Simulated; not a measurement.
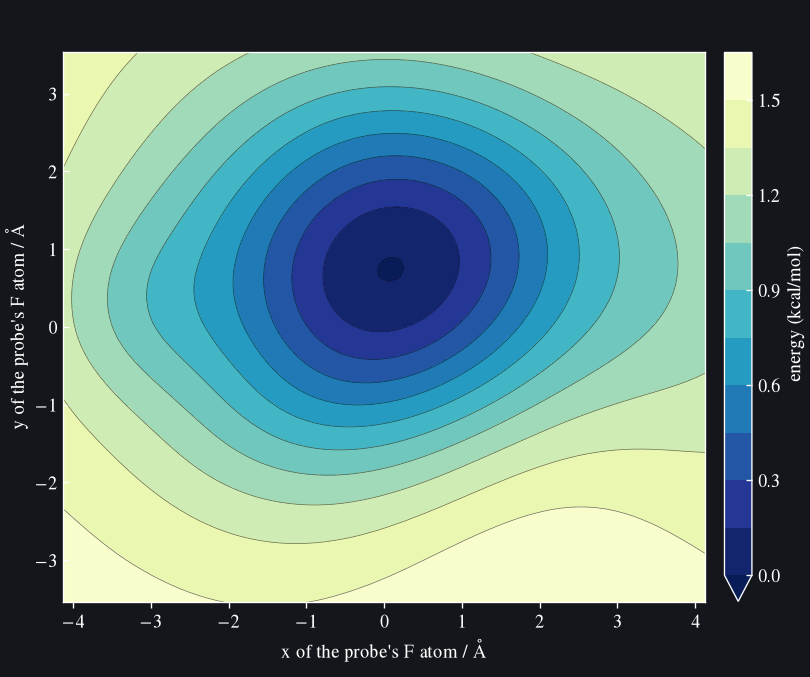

Energy landscape of AlH₅OSi (SMILES [OH][AlH][SiH3]) with the probe HF. The probe is moved over a plane parallel to the molecule's main plane, 3.99 Å above it. First axis: x of the probe's F atom. Second axis: y of the probe's F atom. Nothing is relaxed (molecule and probe rigid, the probe upright with F nearest the plane). The scan uses a 15 × 13 grid. All energies are given in kcal/mol relative to the lowest grid point. Level of theory: RKS CAM-B3LYP-D4/def2-SVPD.

In the figure: filled contours. Between grid points the surface is interpolated. 

### Where are the wells?

The lowest grid point is at x of the probe's F atom = 0.00 Å, y of the probe's F atom = 0.59 Å. No other kind of well shows on this grid. The highest grid point, x of the probe's F atom = 1.77 Å, y of the probe's F atom = −3.54 Å, lies 1.63 kcal/mol above the lowest. Fitted over the points near the minimum, the curvatures are about 0.018 and 0.024 eV/Å² along the soft and the stiff direction.

Grid values (kcal/mol):

| y of the probe's F atom ↓, x of the probe's F atom → | −4.13 | −3.54 | −2.95 | −2.36 | −1.77 | −1.18 | −0.59 | 0.00 | 0.59 | 1.18 | 1.77 | 2.36 | 2.95 | 3.54 | 4.13 |
| --- | --- | --- | --- | --- | --- | --- | --- | --- | --- | --- | --- | --- | --- | --- | --- |
| 3.54 | 1.43 | 1.38 | 1.33 | 1.27 | 1.21 | 1.15 | 1.10 | 1.09 | 1.10 | 1.14 | 1.19 | 1.24 | 1.28 | 1.31 | 1.33 |
| 2.95 | 1.40 | 1.34 | 1.26 | 1.17 | 1.06 | 0.96 | 0.87 | 0.83 | 0.85 | 0.92 | 1.01 | 1.10 | 1.18 | 1.23 | 1.27 |
| 2.36 | 1.37 | 1.28 | 1.17 | 1.04 | 0.89 | 0.73 | 0.60 | 0.53 | 0.56 | 0.66 | 0.80 | 0.94 | 1.06 | 1.14 | 1.21 |
| 1.77 | 1.33 | 1.21 | 1.06 | 0.91 | 0.72 | 0.51 | 0.34 | 0.25 | 0.27 | 0.40 | 0.60 | 0.79 | 0.95 | 1.07 | 1.15 |
| 1.18 | 1.28 | 1.12 | 0.95 | 0.79 | 0.59 | 0.35 | 0.15 | 0.05 | 0.08 | 0.25 | 0.48 | 0.71 | 0.89 | 1.02 | 1.11 |
| 0.59 | 1.24 | 1.05 | 0.88 | 0.73 | 0.54 | 0.30 | 0.09 | 0.00 | 0.06 | 0.24 | 0.48 | 0.71 | 0.89 | 1.01 | 1.10 |
| 0.00 | 1.25 | 1.06 | 0.90 | 0.76 | 0.59 | 0.37 | 0.19 | 0.13 | 0.21 | 0.39 | 0.61 | 0.82 | 0.96 | 1.06 | 1.13 |
| −0.59 | 1.31 | 1.16 | 1.02 | 0.89 | 0.72 | 0.54 | 0.41 | 0.39 | 0.48 | 0.65 | 0.83 | 0.99 | 1.09 | 1.16 | 1.20 |
| −1.18 | 1.38 | 1.28 | 1.16 | 1.04 | 0.90 | 0.77 | 0.70 | 0.71 | 0.81 | 0.95 | 1.08 | 1.19 | 1.25 | 1.27 | 1.29 |
| −1.77 | 1.45 | 1.38 | 1.28 | 1.18 | 1.08 | 1.01 | 0.99 | 1.03 | 1.11 | 1.22 | 1.31 | 1.37 | 1.39 | 1.38 | 1.37 |
| −2.36 | 1.50 | 1.45 | 1.39 | 1.32 | 1.26 | 1.23 | 1.23 | 1.28 | 1.35 | 1.42 | 1.48 | 1.51 | 1.50 | 1.47 | 1.45 |
| −2.95 | 1.54 | 1.51 | 1.47 | 1.43 | 1.40 | 1.39 | 1.40 | 1.44 | 1.50 | 1.55 | 1.58 | 1.59 | 1.57 | 1.54 | 1.50 |
| −3.54 | 1.56 | 1.54 | 1.53 | 1.51 | 1.50 | 1.50 | 1.51 | 1.55 | 1.58 | 1.62 | 1.63 | 1.63 | 1.60 | 1.57 | 1.54 |

Each point was launched as `dft run input.yaml --threads 1 --pin off --max-ram 2560MiB --backend cpu --events-out ev --progress --plain --runs-dir out`. Time for the 195 points that were run: 47 min on 1 thread of Arm Neoverse N1, with other jobs on the host.
